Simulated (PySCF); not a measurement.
The calculation's input:

```
{"job": {"kind": "nmr", "xc": "PBE0", "basis": "pcSseg-1"}, "charge": 0, "multiplicity": 1}
C      4.942138     0.093725     0.859950
C      3.889440    -0.061492     0.297566
Si     2.322013    -0.293503    -0.629981
C      1.061283    -1.405402     0.262373
F      0.227825    -2.211554    -0.469932
C      0.711334     0.099410     0.300196
O     -0.342167     0.564949    -0.482715
C     -1.595372     0.693250     0.178779
C     -2.515706     1.421702    -0.794148
C     -2.186729    -0.652083     0.595160
H      5.853893     0.225810     1.368184
H      2.304617    -0.263343    -2.074907
H      1.247426    -1.879947     1.222837
H      0.722149     0.529046     1.305163
H     -1.444737     1.312891     1.082181
H     -2.067525     2.366005    -1.091978
H     -2.660798     0.811041    -1.681407
H     -3.478285     1.611929    -0.327709
H     -2.282046    -1.298734    -0.273513
H     -1.550048    -1.146445     1.325054
H     -3.167625    -0.500313     1.038739
```

Run with:

```sh
OMP_NUM_THREADS=1 python probes_run.py task.json out
```

Geometry: GFN2-xTB.

These are results of PBE0/pcSseg-1, SCF density, gas phase, non-relativistic in PySCF 2.14.0, not measurements.

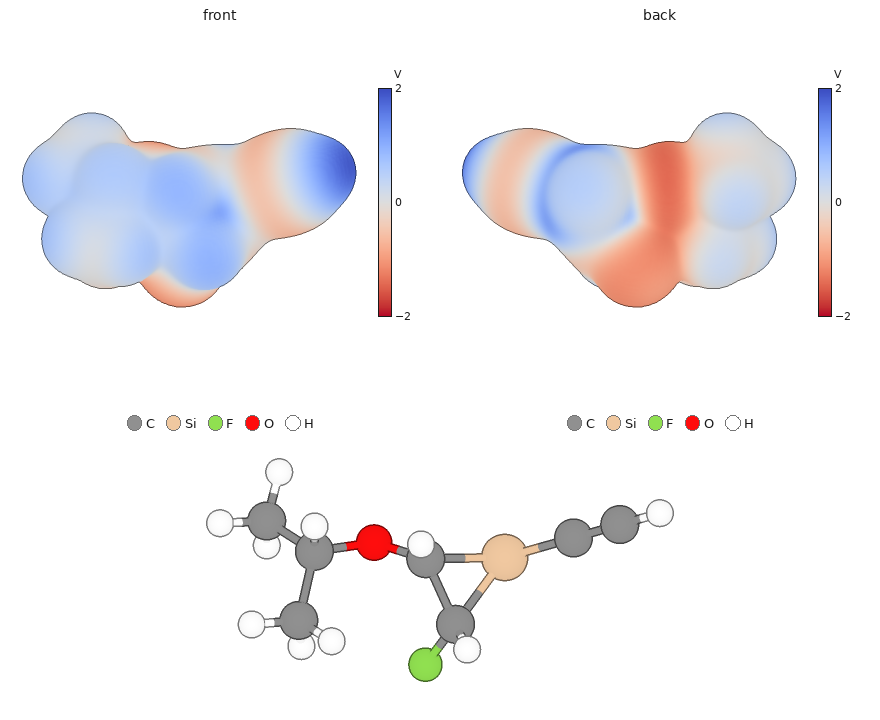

C7H11FOSi. The electrostatic potential painted on the density surface at 0.002 e/bohr³, seen from the front and from behind; the colour scale runs from red (negative) to blue (positive). The bare structure is drawn below in the same view.

Q: Describe the electrostatic potential map.

A: The most negative region (about −1.4 V, or −32 kcal/mol for a unit charge) lies over O7, the most positive (about +1.8 V, or +42 kcal/mol for a unit charge) over H11. O7 is a likely acceptor of a hydrogen bond.

Cost: the PBE0/pcSseg-1 NMR shielding run behind this (21 atoms in its input) took 1.9 min of wall time on one thread of Arm Neoverse N1, with a peak memory of 1 GiB. The host was shared with other jobs, which can slow a run.
